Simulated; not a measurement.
# Calculations on CH4OSi and related structures

Part 1: Relaxation

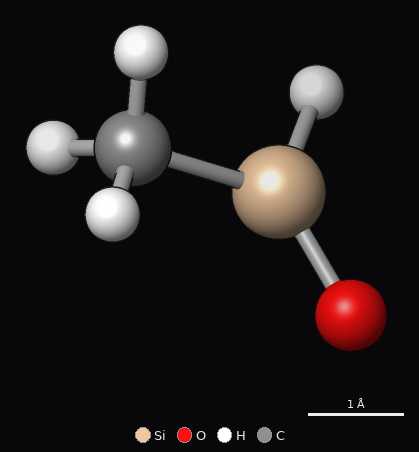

Starting structure of CH$_{4}$OSi. A ball-and-stick model, seen at a tilt.

It is one of the separated products of a reaction.

Level of theory: RKS PBE0-D4/def2-TZVP.

Input
```yaml
crystal:
  periodic: [false, false, false]
  atoms:
    - {symbol: Si, position_ang: [-0.634682, -0.816137, -1.088096]}
    - {symbol: O, position_ang: [0.437224, -1.555888, -1.867875]}
    - {symbol: H, position_ang: [-1.420391, 0.301473, -1.679345]}
    - {symbol: C, position_ang: [-1.200210, -1.198566, 0.629361]}
    - {symbol: H, position_ang: [-1.249759, -0.284039, 1.226411]}
    - {symbol: H, position_ang: [-0.537857, -1.918588, 1.110181]}
    - {symbol: H, position_ang: [-2.211614, -1.616781, 0.591909]}
basis:
  gaussian: {orbitals: def2-TZVP}
hamiltonian: {xc: pbe0, dispersion: d4}
relax: {f_tol: 0.005, max_steps: 200}
```

Command:
```bash
dft run in.yaml --threads 4 --pin off --events-out ev --progress --plain --max-ram 9574MiB
```

What does the optimiser find from here?

Answer. The largest move after the best rigid fit is that of O2, 0.11 Å. Largest moves by element: O 0.11 Å, H 0.10 Å, Si 0.02 Å, C 0.01 Å. Over 8 accepted moves (9 points after the start) the energy falls by 0.25 kJ/mol. Largest force component: 0.11 eV/Å at the start, 0.0017 eV/Å at the end. The line search rejected the trial step at point 1 of the run, counted from 0.

The structure at the end:

```xyz
7

Si   -0.6454   -0.8281   -1.0940
O     0.5081   -1.4824   -1.8316
H    -1.4848    0.2340   -1.7141
C    -1.2028   -1.2044    0.6271
H    -1.1605   -0.2971    1.2377
H    -0.5851   -1.9781    1.0827
H    -2.2469   -1.5325    0.6147
```

The end point in the same view:

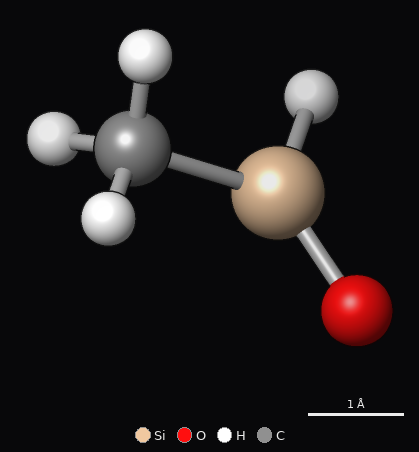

Part 2: Relaxation

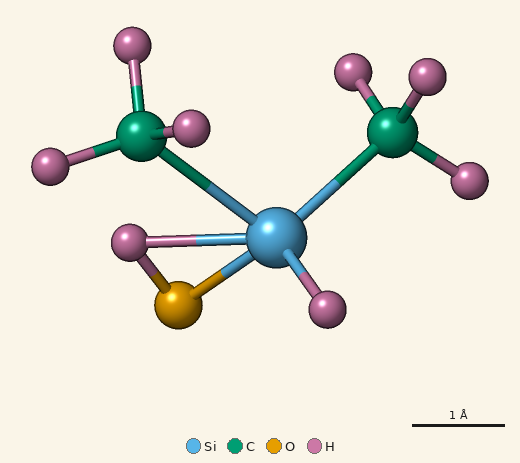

This is the input geometry for a relaxation of C$_{2}$H$_{8}$OSi (started from a transition state, displaced along its imaginary mode). A ball-and-stick model, seen at a tilt.

The calculation used RKS PBE0-D4/def2-TZVP.

Input
```yaml
crystal:
  periodic: [false, false, false]
  atoms:
    - {symbol: Si, position_ang: [-0.279134, -0.197012, -0.700035]}
    - {symbol: C, position_ang: [0.992693, 1.092734, 0.109817]}
    - {symbol: O, position_ang: [0.971404, -0.901444, -1.471689]}
    - {symbol: H, position_ang: [1.369531, -0.137752, -0.930411]}
    - {symbol: H, position_ang: [-1.243718, 0.580949, -1.517632]}
    - {symbol: C, position_ang: [-1.146911, -1.052460, 0.683348]}
    - {symbol: H, position_ang: [0.196847, 1.795865, 0.169889]}
    - {symbol: H, position_ang: [1.336285, 0.822217, 1.120816]}
    - {symbol: H, position_ang: [1.801924, 1.638080, -0.391618]}
    - {symbol: H, position_ang: [-1.711675, -0.301651, 1.246740]}
    - {symbol: H, position_ang: [-0.434592, -1.535481, 1.353240]}
    - {symbol: H, position_ang: [-1.852556, -1.804147, 0.327534]}
basis:
  gaussian: {orbitals: def2-TZVP}
hamiltonian: {xc: pbe0, dispersion: d4}
relax: {f_tol: 0.005, max_steps: 200}
```

Command:
```bash
dft run in.yaml --threads 4 --pin off --events-out ev --progress --plain --max-ram 9574MiB
```

Q: What does the optimiser find from here?

A: The atom that moves furthest after the best rigid fit is H4 (1.25 Å). Largest moves by element: H 1.25 Å, O 0.38 Å, C 0.33 Å, Si 0.28 Å. Some distances before and after: C2–H4 1.655 → 3.192 Å, Si1–H4 1.666 → 2.264 Å, Si1–C2 1.984 → 1.866 Å, O3–H4 1.017 → 0.957 Å. Among the angles between lasting bonds that change: Si1–O3–H4 74.0° → 117.6°, C2–Si1–O3 89.0° → 111.4°, Si1–C2–H7 88.5° → 110.6°. Among other motions, groups turn about Si1–O3 by about 65°, Si1–C2 by about 25°. After 15 accepted moves (18 points after the start) the energy has fallen by 43.3 kcal/mol. The largest force component goes from 1.7 to 0.0033 eV/Å. The line search rejected the trial steps at points 7, 12, 16 of the run, counted from 0.

Step by step:

```
step  E − E(0), kcal/mol  largest force component, eV/Å      note
   0                0.00                         1.7415          
   1              -16.74                         1.9416          
   2              -28.95                         2.1340          
   3              -34.68                         1.7408          
   4              -40.03                         0.9140          
   5              -41.82                         0.9724          
   6              -42.35                         0.1926          
   7              -41.88                         0.4540  rejected
   8              -42.61                         0.1774          
   9              -42.70                         0.6536          
  10              -43.09                         0.1496          
  11              -43.29                         0.0990          
  12              -43.09                         0.3364  rejected
  13              -43.31                         0.0415          
  14              -43.33                         0.0465          
  15              -43.33                         0.0335          
  16              -43.33                         0.1412  rejected
  17              -43.34                         0.0080          
  18              -43.34                         0.0033
```

The structure at the end:

```xyz
12

Si   -0.1103   -0.0537   -0.5261
C     0.8463    1.3157    0.3066
O     0.9035   -1.1668   -1.2147
H     1.4618   -0.8724   -1.9345
H    -0.9741    0.5588   -1.5818
C    -1.1521   -1.0012    0.6857
H     0.1643    2.0400    0.7614
H     1.4941    0.9193    1.0930
H     1.4730    1.8574   -0.4070
H    -1.8713   -0.3420    1.1788
H    -0.5272   -1.4599    1.4562
H    -1.7079   -1.7953    0.1824
```

The end point in the same view:

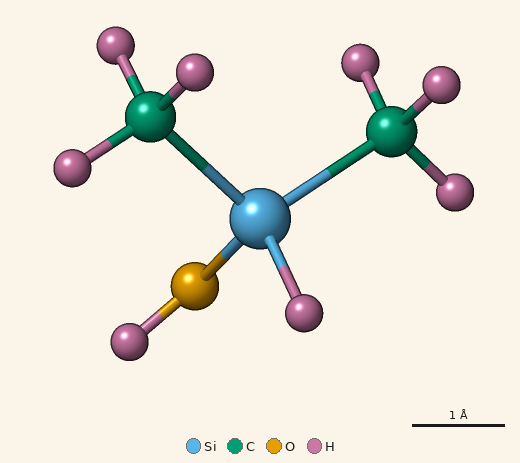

Part 3: Reaction

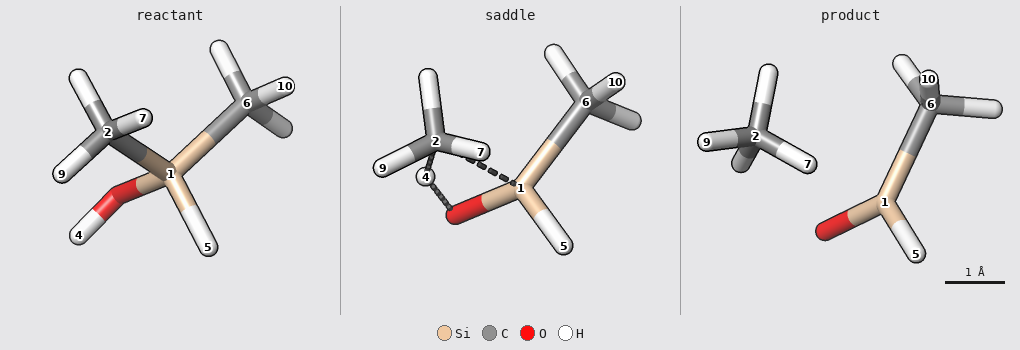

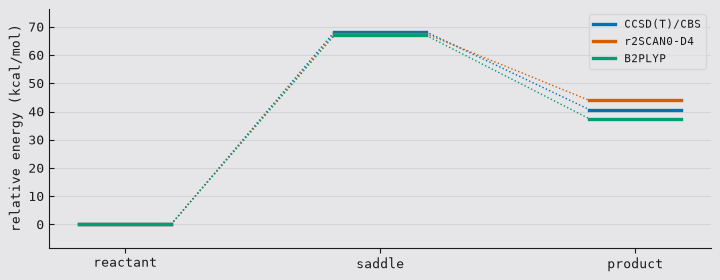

A reaction step of C2H8OSi, with its energy diagram. The picture is a stick view, seen at a tilt. Dashed sticks mark bonds that form or break.

Stationary points at PBE0-D4/def2-TZVP, single-point energies with CCSD(T)/CBS, r2SCAN0-D4, B2PLYP (def2-TZVPP where no basis is named). The energies are electronic, without zero-point or thermal terms, and both ends are the minima reached downhill from the saddle, with any fragments still in contact. CCSD(T)/CBS stands for a frozen-core estimate: MP2 correlation extrapolated from def2-TZVPP and def2-QZVPP, CCSD(T) minus MP2 from the smaller set.

### What happens, and what does it cost?

Counted by bonded pieces, the reactant holds C₂H₈OSi and the product holds CH₄ + CH₄OSi. From the reactant over the saddle to the product, a bond forms: C–H (3.19 → 1.33 → 1.09 Å). Bonds break: C–Si (1.87 → 2.13 → 3.26 Å), H–O (0.96 → 1.44 → 2.88 Å). The saddle has one imaginary mode, 1397i cm⁻¹. With CCSD(T)/CBS the barrier is 68.2 kcal/mol from the reactant and 27.5 kcal/mol from the product, and the product lies 40.7 kcal/mol above the reactant.

```csv
level,barrier from the reactant (kcal/mol),barrier from the product (kcal/mol),the product less the reactant (kcal/mol)
CCSD(T)/CBS,68.2,27.5,40.7
r2SCAN0-D4,67.5,23.6,43.9
B2PLYP,67.0,29.5,37.4
```

Against CCSD(T)/CBS, r2SCAN0-D4 comes closest on the barrier from the reactant (−0.7 kcal/mol) and B2PLYP misses most (−1.3 kcal/mol).

Cost: 11 of the runs behind this (inputs of 7 to 12 atoms) needed 4 s to 2 min of wall time each (median 4.6 s), on 4 threads of Arm Neoverse V1. Of these: r2SCAN0-D4/def2-TZVPP (3 runs, 12 atoms), 4 to 4.2 s each; PBE0-D4/def2-TZVP relaxation (7 atoms), 10 s; PBE0-D4/def2-TZVP (12 atoms), 48 s; PBE0-D4/def2-TZVP vibrational analysis (3 runs, 12 atoms), 1.9 to 2 min each. Each time covers all that its run computed. The hosts were shared, and the program was a development build.
